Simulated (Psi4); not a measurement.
**Run report: C$_{2}$H$_{4}$O, property calculation**

- system: C$_{2}$H$_{4}$O, SMILES CC=O
- method: PBE0/6-31G*, RKS (Psi4 1.11)

The geometry comes from this level: GFN2-xTB.

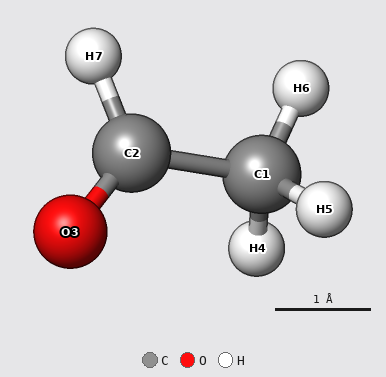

Fig. 1: The structure as given in the input (ball-and-stick view, seen at a tilt; atoms are numbered from 1 in the order of the input).

**Summary**

```csv
quantity,value
outcome,converged
total energy,−153.644668 hartree
basis functions,50
HOMO,−7.20 eV
LUMO,−0.39 eV
dipole moment,2.54 D
hardware,"1 thread of AMD EPYC (Zen 5), 64 GiB of memory available, shared host"
wall time,4.5 s
peak memory,0.77 GiB
```

**Input (c2h4o.py)**
```python
import psi4

psi4.set_memory('1600 MB')
psi4.set_num_threads(1)
psi4.set_output_file('c2h4o.out', False)

molecule = psi4.geometry("""
0 1
C     -0.96001867     0.62001914    -0.43140558
C      1.27208804    -0.79311805     0.59053941
O      2.28318600    -2.53563451    -0.44198804
H     -2.54544219    -0.68009353    -0.61527593
H     -0.52286832     1.30464802    -2.32200098
H     -1.49110730     2.18873749     0.77643177
H      1.96416244    -0.10455855     2.44369934
units bohr
symmetry c1
""")

psi4.set_options(dict(puream=True, scf_type='df', dft_radial_points=99, dft_spherical_points=590, df_basis_scf='cc-pvqz-jkfit'))

result, w = psi4.energy('pbe0/6-31G*', return_wfn=True)
psi4.oeprop(w, 'DIPOLE', 'QUADRUPOLE', 'MULLIKEN_CHARGES', 'LOWDIN_CHARGES')
print(f'pbe0/6-31G* energy: {result:.10f} Eh')
```

Launch command:
```bash
python c2h4o.py
```

**Output**
```
Psi4 1.11 release

   => Loading Basis Set <=

    Name: 6-31G*
    Role: ORBITAL
    Keyword: BASIS

         ---------------------------------------------------------
                                   SCF
                              RKS Reference
                        1 Threads,   1525 MiB Core
         ---------------------------------------------------------

  ==> Geometry <==

    Molecular point group: c1
    Full point group: C1

    Geometry (in Bohr), charge = 0, multiplicity = 1:

       Center              X                  Y                   Z               Mass
    ------------   -----------------  -----------------  -----------------  -----------------
         C           -1.815159963858     1.526399924391    -0.320678653161    12.000000000000
         C            0.416946746142     0.113262734391     0.701266336839    12.000000000000
         O            1.428044706142    -1.629253725609    -0.331261113161    15.994914619570
         H           -3.400583483858     0.226287254391    -0.504549003161     1.007825032230
         H           -1.378009613858     2.211028804391    -2.211274053161     1.007825032230
         H           -2.346248593858     3.095118274391     0.887158696839     1.007825032230
         H            1.109021146142     0.801822234391     2.554426266839     1.007825032230

  Running in c1 symmetry.

  Rotational constants: A =      1.92387  B =      0.34182  C =      0.30655 [cm^-1]
  Rotational constants: A =  57676.03227  B =  10247.39103  C =   9190.01209 [MHz]
  Nuclear repulsion =   70.053335441006951

  Charge       = 0
  Multiplicity = 1
  Electrons    = 24
  Nalpha       = 12
  Nbeta        = 12

  ==> Algorithm <==

  SCF Algorithm Type is DF.
  DIIS enabled.
  MOM disabled.
  Fractional occupation disabled.
  Guess Type is SAD.
  Energy threshold   = 1.00e-06
  Density threshold  = 1.00e-06
  Integral threshold = 1.00e-12

  ==> Primary Basis <==

  Basis Set: 6-31G*
    Blend: 6-31G*
    Number of shells: 26
    Number of basis functions: 50
    Number of Cartesian functions: 53
    Spherical Harmonics?: true
    Max angular momentum: 2

  ==> DFT Potential <==

   => LibXC <=

    Version 7.1.2

   => Composite Functional: PBE0 <=

    PBE0 Hyb-GGA Exchange-Correlation Functional

    Deriv               =              1
    GGA                 =           TRUE
    Meta                =          FALSE

    Exchange Hybrid     =           TRUE
    MP2 Hybrid          =          FALSE

   => Exchange Functionals <=

    0.7500   Perdew, Burke & Ernzerhof

   => Exact (HF) Exchange <=

    0.2500               HF

   => Correlation Functionals <=

    1.0000   Perdew, Burke & Ernzerhof

   => LibXC Density Thresholds  <==

    XC_HYB_GGA_XC_PBEH:  1.00E-15

   => Molecular Quadrature <=

    Radial Scheme          =       TREUTLER
    Pruning Scheme         =           NONE
    Nuclear Scheme         =       TREUTLER

    Blocking Scheme        =         OCTREE
    BS radius alpha        =              1
    Pruning alpha          =              1
    Radial Points          =             99
    Spherical Points       =            590
    Total Points           =         386435
    Total Blocks           =           2810
    Max Points             =            256
    Max Functions          =             50
    Weights Tolerance      =       1.00E-15

   => Loading Basis Set <=

    Name: CC-PVQZ-JKFIT
    Role: JKFIT
    Keyword: DF_BASIS_SCF

  ==> Integral Setup <==

  DFHelper Memory: AOs need 0.012 GiB; user supplied 0.603 GiB.
  SCF_SUBTYPE=INCORE selected. In-core MEM_DF algorithm will be used.
  Using in-core AOs.

  ==> MemDFJK: Density-Fitted J/K Matrices <==

    J tasked:                   Yes
    K tasked:                   Yes
    wK tasked:                   No
    Memory [MiB]:               617
    Algorithm:                 Core
    Schwarz Cutoff:           1E-12
    Mask sparsity (%):       0.0800
    Fitting Condition:        1E-10

   => Auxiliary Basis Set <=

  Basis Set: CC-PVQZ-JKFIT
    Blend: CC-PVQZ-JKFIT
    Number of shells: 136
    Number of basis functions: 522
    Number of Cartesian functions: 690
    Spherical Harmonics?: true
    Max angular momentum: 5

  Cached 100.0% of DFT collocation blocks in 0.515 [GiB].

  Minimum eigenvalue in the overlap matrix is 7.7016963688E-03.
  Reciprocal condition number of the overlap matrix is 1.6376732193E-03.
    Using symmetric orthogonalization.

  ==> Pre-Iterations <==

  SCF Guess: Superposition of Atomic Densities via on-the-fly atomic UHF (no occupation information).

   -------------------------
    Irrep   Nso     Nmo
   -------------------------
     A         50      50
   -------------------------
    Total      50      50
   -------------------------

  ==> Iterations <==

                           Total Energy        Delta E     RMS |[F,P]|

   @DF-RKS iter SAD:  -153.13369728776340   -1.53134e+02   0.00000e+00
   @DF-RKS iter   1:  -153.47268070886093   -3.38983e-01   1.21159e-02 ADIIS/DIIS
   @DF-RKS iter   2:  -153.35655923988219    1.16121e-01   1.63611e-02 ADIIS/DIIS
   @DF-RKS iter   3:  -153.62709859034467   -2.70539e-01   3.98613e-03 ADIIS/DIIS
   @DF-RKS iter   4:  -153.64418516161734   -1.70866e-02   6.84686e-04 ADIIS/DIIS
   @DF-RKS iter   5:  -153.64465218325384   -4.67022e-04   1.12326e-04 ADIIS/DIIS
   @DF-RKS iter   6:  -153.64466610868817   -1.39254e-05   3.42917e-05 DIIS
   @DF-RKS iter   7:  -153.64466744946361   -1.34078e-06   7.16640e-06 DIIS
   @DF-RKS iter   8:  -153.64466750095747   -5.14939e-08   9.50074e-07 DIIS
  Energy and wave function converged.

  ==> Post-Iterations <==

   Electrons on quadrature grid:
      Ntotal   =   23.9999998612 ; deviation = -1.388e-07

    Orbital Energies [Eh]
    ---------------------

    Doubly Occupied:

       1A    -19.219910     2A    -10.318954     3A    -10.230793
       4A     -1.080502     5A     -0.777095     6A     -0.597824
       7A     -0.493342     8A     -0.459956     9A     -0.449968
      10A     -0.410994    11A     -0.375352    12A     -0.264505

    Virtual:

      13A     -0.014503    14A      0.123440    15A      0.134221
      16A      0.184427    17A      0.190788    18A      0.273371
      19A      0.283514    20A      0.543360    21A      0.556782
      22A      0.592189    23A      0.620863    24A      0.701539
      25A      0.745503    26A      0.812738    27A      0.878441
      28A      0.882187    29A      0.893969    30A      0.964722
      31A      0.968712    32A      1.019883    33A      1.110184
      34A      1.252889    35A      1.394820    36A      1.525896
      37A      1.601648    38A      1.721646    39A      1.809190
      40A      1.815301    41A      1.865957    42A      2.061783
      43A      2.161342    44A      2.229824    45A      2.249961
      46A      2.376037    47A      2.561518    48A      2.628924
      49A      2.890289    50A      2.984277

    Final Occupation by Irrep:
              A
    DOCC [    12 ]
    NA   [    12 ]
    NB   [    12 ]

  @DF-RKS Final Energy:  -153.64466750095747

   => Energetics <=

    Nuclear Repulsion Energy =             70.0533354410069506
    One-Electron Energy =                -346.7929239512442905
    Two-Electron Energy =                 138.8422847426132591
    DFT Exchange-Correlation Energy =     -15.7473637333333780
    Empirical Dispersion Energy =           0.0000000000000000
    VV10 Nonlocal Energy =                  0.0000000000000000
    Total Energy =                       -153.6446675009574676

Computation Completed

Properties will be evaluated at   0.000000,   0.000000,   0.000000 [a0]

Properties computed using the SCF density matrix

 Multipole Moments:

 ------------------------------------------------------------------------------------
     Multipole            Electronic (a.u.)      Nuclear  (a.u.)        Total (a.u.)
 ------------------------------------------------------------------------------------

 L = 1.  Multiply by 2.5417464519 to convert [e a0] to [Debye]
 Dipole X            :          2.3878801           -2.9807422           -0.5928621
 Dipole Y            :         -2.3769169            3.1382027            0.7612858
 Dipole Z            :         -0.0921765            0.3591991            0.2670226
 Magnitude           :                                                    1.0011706

 ------------------------------------------------------------------------------------

	total time  =          3 seconds =       0.05 minutes

Properties will be evaluated at   0.000000,   0.000000,   0.000000 [a0]
OEProp: No title given, name of density matrix used for the following properties is 'SCF density'

 Multipole Moments:

 ------------------------------------------------------------------------------------
     Multipole            Electronic (a.u.)      Nuclear  (a.u.)        Total (a.u.)
 ------------------------------------------------------------------------------------

 L = 1.  Multiply by 2.5417464519 to convert [e a0] to [Debye]
 Dipole X            :          2.3878801           -2.9807422           -0.5928621
 Dipole Y            :         -2.3769169            3.1382027            0.7612858
 Dipole Z            :         -0.0921765            0.3591991            0.2670226
 Magnitude           :                                                    1.0011706

 L = 2.  Multiply by 1.3450342976 to convert [e a0^2] to [Debye ang]
 Quadrupole XX       :        -71.0771179           57.3240841          -13.7530338
 Quadrupole XY       :         46.1636968          -45.1427970            1.0208998
 Quadrupole XZ       :         -6.6397167            6.9767330            0.3370163
 Quadrupole YY       :        -64.6967346           50.4546230          -14.2421116
 Quadrupole YZ       :         -1.9937582            1.6480213           -0.3457369
 Quadrupole ZZ       :        -29.9123553           16.9019738          -13.0103816
 Traceless XX        :        -15.8483819           15.7638571           -0.0845248
 Traceless YY        :         -9.4679986            8.8943961           -0.5736026
 Traceless ZZ        :         25.3163806          -24.6582532            0.6581274

 ------------------------------------------------------------------------------------
  Mulliken Charges: (a.u.)
   Center  Symbol    Alpha    Beta     Spin     Total
       1     C     3.30785  3.30785  0.00000 -0.61569
       2     C     2.88831  2.88831  0.00000  0.22337
       3     O     4.18250  4.18250  0.00000 -0.36500
       4     H     0.38970  0.38970  0.00000  0.22060
       5     H     0.38980  0.38980  0.00000  0.22040
       6     H     0.40626  0.40626  0.00000  0.18748
       7     H     0.43558  0.43558  0.00000  0.12883

   Total alpha = 12.00000, Total beta = 12.00000, Total charge = -0.00000

  Lowdin Charges: (a.u.)
   Center  Symbol    Alpha    Beta     Spin     Total
       1     C     3.22130  3.22130  0.00000 -0.44260
       2     C     2.97601  2.97601  0.00000  0.04798
       3     O     4.09137  4.09137  0.00000 -0.18274
       4     H     0.41547  0.41547  0.00000  0.16905
       5     H     0.41603  0.41603  0.00000  0.16795
       6     H     0.42665  0.42665  0.00000  0.14670
       7     H     0.45317  0.45317  0.00000  0.09367

  Total alpha = 12.00000, Total beta = 12.00000, Total charge = -0.00000
```

**Standard output**
```
pbe0/6-31G* energy: -153.6446675010 Eh
```

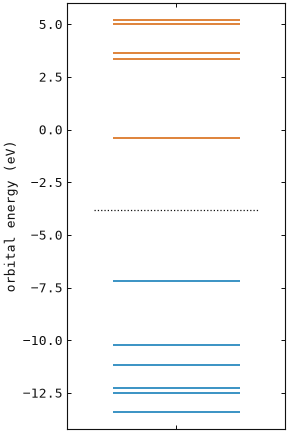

Fig. 2: Orbital energies near the frontier; the dotted line parts filled from empty levels, and levels within 0.02 eV of each other stand side by side. Highest filled −7.20 eV, lowest empty −0.39 eV, 6.81 eV apart.
